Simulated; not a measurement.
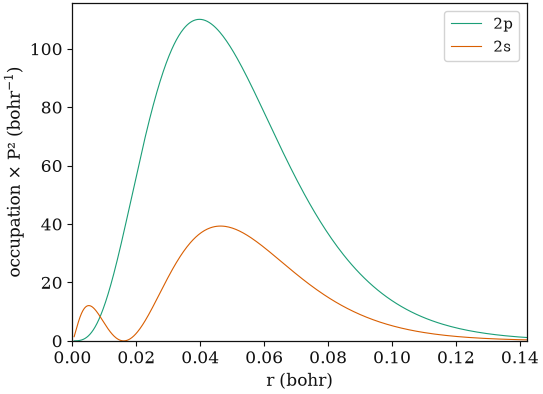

The plutonium ion Pu⁸⁴⁺ in the configuration [Ne]. The calculation used the in-house radial solver at this level: scalar-relativistic Kohn-Sham, PBE, spin-polarised, spherical densities, point nucleus.

```
Z 94
configuration [Ne] 3s0 3p0
relativity scalar-relativistic
functional pbe,pbe
spin polarised
nucleus point
c 137.035999084
```

Launched within a batch that task.json describes:
```bash
python run_ks.py task.json out
```

The plot shows the radial probability densities P² of 2s and 2p, each times its occupation.

**Describe it and give its main numbers.**

2p: outer maximum at 0.0397 bohr, ⟨r⟩ = 0.0511 bohr, 0 nodes, eigenvalue −27.41 keV; 2s: outer maximum at 0.0463 bohr, ⟨r⟩ = 0.0547 bohr, 1 node, eigenvalue −31.45 keV.

The run behind this took 5.3 s (wall time) on one thread of Arm Neoverse N1. The host was shared with other jobs, which can slow a run.
